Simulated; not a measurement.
# Two runs on C₂H₈AlN

System: C₂H₈AlN.
Method of run A: RKS B3LYP-D4/def2-TZVPP.

The geometry comes from this level: PBE0-D4/def2-TZVP. Text and figures count atoms from 1; the logs count them from 0 in places.

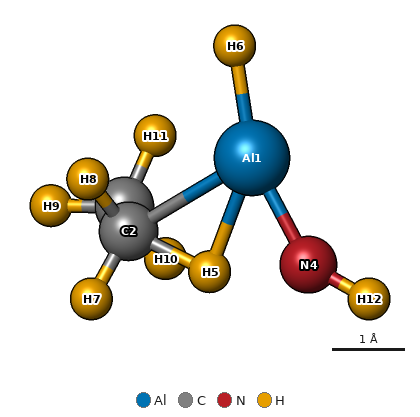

Fig. 1: The structure as given in the input (ball-and-stick view, seen at a tilt; atoms are numbered from 1 in the order of the input). Sticks mark near contacts.

Input file, run A:
```yaml
crystal:
  periodic: [false, false, false]
  atoms:
    - {symbol: Al, position_ang: [-1.280156, -0.711626, 0.627485]}
    - {symbol: C, position_ang: [0.137826, 0.785960, -0.022636]}
    - {symbol: C, position_ang: [1.526011, 0.164651, 0.085952]}
    - {symbol: N, position_ang: [-1.770970, -0.896947, -0.974409]}
    - {symbol: H, position_ang: [-0.701433, 0.121063, -0.793559]}
    - {symbol: H, position_ang: [-1.174590, -0.955118, 2.185043]}
    - {symbol: H, position_ang: [0.124853, 1.605165, -0.748237]}
    - {symbol: H, position_ang: [-0.151974, 1.291476, 0.915363]}
    - {symbol: H, position_ang: [2.297757, 0.906985, 0.304338]}
    - {symbol: H, position_ang: [1.791363, -0.334687, -0.848209]}
    - {symbol: H, position_ang: [1.580648, -0.590693, 0.877725]}
    - {symbol: H, position_ang: [-2.379435, -1.386128, -1.608955]}
basis:
  gaussian: {orbitals: def2-TZVPP}
hamiltonian: {xc: {name: B3LYP}, dispersion: d4}
```

Command:
```bash
dft run in.yaml --threads 4 --pin off --events-out ev --progress --plain --max-ram 9574MiB
```

Hardware: 4 threads of Arm Neoverse V2, 23 GiB of memory available, shared host.

Output (run A):
```
Functional definition: B3LYP
  parameter a0 = 0.2
  parameter ax = 0.72
  parameter ac = 0.81
  exchange = (1 - a0 - ax)*slater_x + ax*b88_x + a0*exact_x
  correlation = (1 - ac)*vwn_rpa_c + ac*lyp_c
1280 factors; their error is unknown
mean field evaluation 1: about -10273.2237 eV, gradient 9.4e1 eV
mean field evaluation 2: about -10194.7283 eV, gradient 1.6e2 eV
mean field evaluation 4: about -10291.2780 eV, gradient 1.8e1 eV
mean field evaluation 8: about -10292.0102 eV, gradient 1.4e-1 eV
mean field evaluation 16: about -10292.0097 eV, gradient 6.4e-4 eV
mean field -10292.00966139 eV, -378.2243788814 hartree, gradient 5.2e-5 eV, S^2 0.000000; 0 other end points of the search recorded, 0 dependent functions left out
reference -10292.00995246 eV, -378.2243895781 hartree; 20, 20 occupied and 227, 227 virtual orbitals, 1280 factors
Total energy: -10292.34486435 eV, -378.2366973631 hartree
```

For run B the input was changed thus:
```diff
-    - {symbol: Al, position_ang: [-1.280156, -0.711626, 0.627485]}
-    - {symbol: C, position_ang: [0.137826, 0.785960, -0.022636]}
-    - {symbol: C, position_ang: [1.526011, 0.164651, 0.085952]}
-    - {symbol: N, position_ang: [-1.770970, -0.896947, -0.974409]}
-    - {symbol: H, position_ang: [-0.701433, 0.121063, -0.793559]}
-    - {symbol: H, position_ang: [-1.174590, -0.955118, 2.185043]}
-    - {symbol: H, position_ang: [0.124853, 1.605165, -0.748237]}
-    - {symbol: H, position_ang: [-0.151974, 1.291476, 0.915363]}
-    - {symbol: H, position_ang: [2.297757, 0.906985, 0.304338]}
-    - {symbol: H, position_ang: [1.791363, -0.334687, -0.848209]}
-    - {symbol: H, position_ang: [1.580648, -0.590693, 0.877725]}
-    - {symbol: H, position_ang: [-2.379435, -1.386128, -1.608955]}
+    - {symbol: Al, position_ang: [-0.888017, -0.688668, 0.130045]}
+    - {symbol: C, position_ang: [0.448732, 0.741098, 0.031689]}
+    - {symbol: C, position_ang: [1.836491, 0.367524, 0.555626]}
+    - {symbol: N, position_ang: [-2.288330, -0.671362, -0.953706]}
+    - {symbol: H, position_ang: [-2.474328, 0.022694, -1.659413]}
+    - {symbol: H, position_ang: [-0.801112, -1.897055, 1.158909]}
+    - {symbol: H, position_ang: [0.515080, 1.096585, -1.003640]}
+    - {symbol: H, position_ang: [0.059267, 1.597738, 0.598363]}
+    - {symbol: H, position_ang: [2.531096, 1.212682, 0.527669]}
+    - {symbol: H, position_ang: [2.287929, -0.437508, -0.031281]}
+    - {symbol: H, position_ang: [1.796360, 0.016503, 1.590588]}
+    - {symbol: H, position_ang: [-3.023268, -1.360132, -0.944951]}
```

Predict how the results change.

With the same method and basis, run B lies 72.1 kcal/mol lower.

Output (run B):
```
Functional definition: B3LYP
  parameter a0 = 0.2
  parameter ax = 0.72
  parameter ac = 0.81
  exchange = (1 - a0 - ax)*slater_x + ax*b88_x + a0*exact_x
  correlation = (1 - ac)*vwn_rpa_c + ac*lyp_c
1280 factors; their error is unknown
mean field evaluation 1: about -10277.6052 eV, gradient 9.2e1 eV
mean field evaluation 2: about -10247.1576 eV, gradient 1.3e2 eV
mean field evaluation 4: about -10294.8178 eV, gradient 1.3e1 eV
mean field evaluation 8: about -10295.1711 eV, gradient 1.7e-1 eV
mean field evaluation 16: about -10295.1674 eV, gradient 6.6e-5 eV
mean field -10295.16744084 eV, -378.3404251357 hartree, gradient 6.6e-5 eV, S^2 0.000000; 0 other end points of the search recorded, 0 dependent functions left out
reference -10295.16774390 eV, -378.3404362728 hartree; 20, 20 occupied and 227, 227 virtual orbitals, 1280 factors
Total energy: -10295.47243446 eV, -378.3516334446 hartree
```

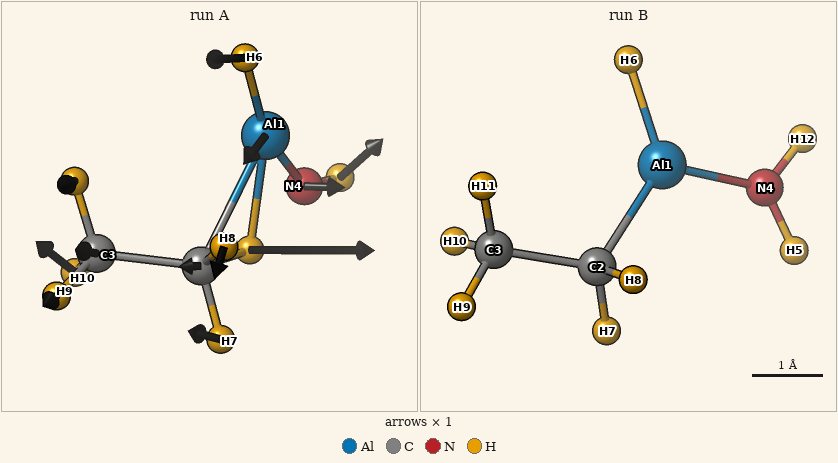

Fig. 2: The two input geometries at one scale (ball-and-stick view, seen at a tilt). The black arrows on the first give the shifts of the atoms after the best rigid fit, at true length. H5 moves most after the best rigid fit: 1.98 Å. Largest moves by element: H 1.98 Å, N 0.62 Å, Al 0.62 Å, C 0.56 Å. Among the contacts that change: C2–H5 1.319 → 3.453 Å, Al1–H5 1.746 → 2.495 Å, N4–H5 1.488 → 1.007 Å, Al1–C2 2.162 → 1.960 Å.

The two runs side by side:

```tsv
quantity	run A	run B
outcome	converged	converged
total energy (hartree)	−378.236697	−378.351633
basis functions	247	247
wall time (shared host)	2.1 s	2 s
```
